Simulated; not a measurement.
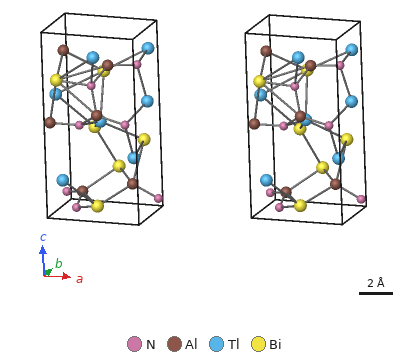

Two geometries of a crystal of AlTlBiN (a generated structure, set up in P1) (coarse preliminary run), drawn at one scale. One is the start of a relaxation, the other its converged end. A ball-and-stick model of the cell of the calculation (origin shifted), seen from a free direction.

The calculation used DFT PBE, scalar-relativistic, plane waves, PAW. Settings: plane-wave cutoff 420 eV; k-point mesh 4 × 3 × 2; occupations gaussian; smearing width 0.1 eV; no spin polarisation; cell and atoms relaxed; force threshold 0.04 eV/Å; at most 25 steps.

Q: Which of the two is the end point?

A: The left one is the relaxed one. Case: elements placed on the zinc blende lattice with unlike neighbours, relaxed further on a centred mesh. The largest move relative to the cell is that of a Tl atom, 0.20 Å along [−3 0 −2]. Largest moves by element: Tl 0.20 Å, Bi 0.14 Å, Al 0.09 Å, N 0.07 Å. The drawn cell changes as follows: a 6.617 → 6.652 Å (+0.5 %), b 8.484 → 8.469 Å (−0.2 %), c 11.954 → 11.976 Å (+0.2 %), α 100.6° → 99.8°, β 85.3° → 85.9°, γ 112.4° → 112.2°; the volume changes by +1.0 %. Among the contacts that change: Bi–Bi 3.172 → 3.063 Å, Bi–Tl 3.233 → 3.313 Å, Bi–Tl 3.490 → 3.566 Å, Bi–Tl 3.252 → 3.177 Å. Bond angles that change, for instance: Tl–Bi–Bi 122.2° → 114.7°, Tl–Bi–Tl 112.2° → 118.1°, Al–Bi–Bi 90.2° → 96.0°. The space group stays P1 (No. 1). After 4 accepted moves (6 points after the start) the energy has fallen by 3.5 meV per atom. Largest force component: 0.32 eV/Å at the start, 0.031 eV/Å at the end. Pressure: 0.18 GPa at the start and 0.02 GPa at the end. The line search rejected the trial step at point 3 of the run. At 1 point the geometry stayed and the basis and grid were re-selected for the new cell (energy shift of 0.2 meV per atom at most each time).

Cost: the PBE cell relaxation behind this (24 atoms in its input) needed 5.8 min (wall time) on 4 threads of Arm Neoverse V1, with a peak memory of 2.3 GiB. Command: `dft run input.yaml --threads 4 --pin off --max-ram 9216MiB --backend cpu --events-out ev --progress --plain --runs-dir out`. The host was shared, so the time is rough. The program was a development build.
